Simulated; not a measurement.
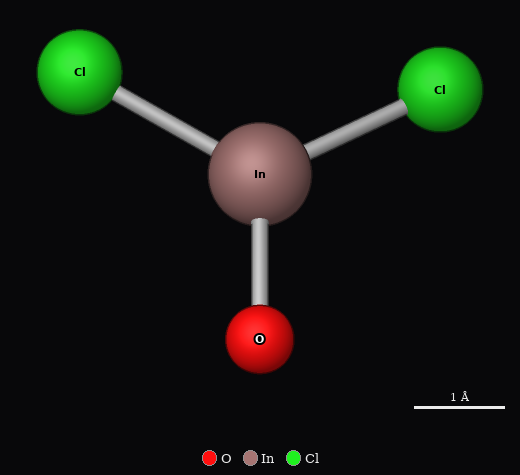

**Figure 1.** The input geometry (ball-and-stick view, seen at a tilt). Sticks mark near contacts. Bond lengths as drawn: Cl–In 2.34 Å and In–O 2.03 Å.

# Single-point calculation of InCl2O

The run: single-point calculation of InCl2O, multiplicity 2. Method and program: B3LYP/def2-SVP, UKS, core potentials def2-SVP.

The geometry was optimised with B3LYP/def2-SVP.

**Input file**
```yaml
basis:
  gaussian:
    orbitals: def2-SVP
crystal:
  periodic: [false, false, false]
  atoms:
    - {symbol: O, position_ang: [-0.352872, 1.562648, -0.136705]}
    - {symbol: In, position_ang: [-0.082457, -0.444393, -0.098566]}
    - {symbol: Cl, position_ang: [1.757737, -1.332695, 1.042183]}
    - {symbol: Cl, position_ang: [-1.616108, -1.830460, -1.195612]}
magnetization:
  spin_polarized: true
  initial_magnetization: 1
hamiltonian:
  xc: {name: B3LYP}
```

Run on 1 thread of Arm Neoverse V1, 24 GiB of memory available, shared host.

Launch command:
```bash
dft run run.yaml --threads 1 --pin off --max-ram 3480MiB --events-out events.jsonl --progress --plain --runs-dir runs
```

**Log**
```
Functional definition: B3LYP
  name "B3LYP"
  parameter a0 = 0.2
  parameter ax = 0.72
  parameter ac = 0.81
  exchange = (1 - a0 - ax)*slater_x + ax*b88_x + a0*exact_x
  correlation = (1 - ac)*vwn_rpa_c + ac*lyp_c
781 factors; integrals over basis functions are off by at most 2.3e-4 eV
mean field evaluation 1: about -32241.4922 eV, gradient 5.4e1 eV
mean field evaluation 2: about -32020.1859 eV, gradient 1.4e2 eV
mean field evaluation 4: about -32258.7208 eV, gradient 1.2e1 eV
mean field evaluation 8: about -32259.5373 eV, gradient 5.8e-1 eV
mean field evaluation 16: about -32259.5783 eV, gradient 8.9e-4 eV
mean field evaluation 32: about -32259.5783 eV, gradient 9.4e-6 eV
mean field -32259.57826978 eV, -1185.5176350869 hartree, gradient 9.4e-6 eV, S^2 0.756504; 4 other end points of the search recorded, 0 dependent functions left out
reference -32259.57851356 eV, -1185.5176440455 hartree; 32, 31 occupied and 44, 45 virtual orbitals, 781 factors
Total energy: -32259.57851356 eV, -1185.5176440455 hartree
```

**Results in brief**

```tsv
quantity	value
outcome	converged
total energy	−1185.517644 hartree
basis functions	76
⟨S²⟩	0.757
SCF solution under orbital rotations	stable
wall time	12 s
peak memory	0.25 GiB
```
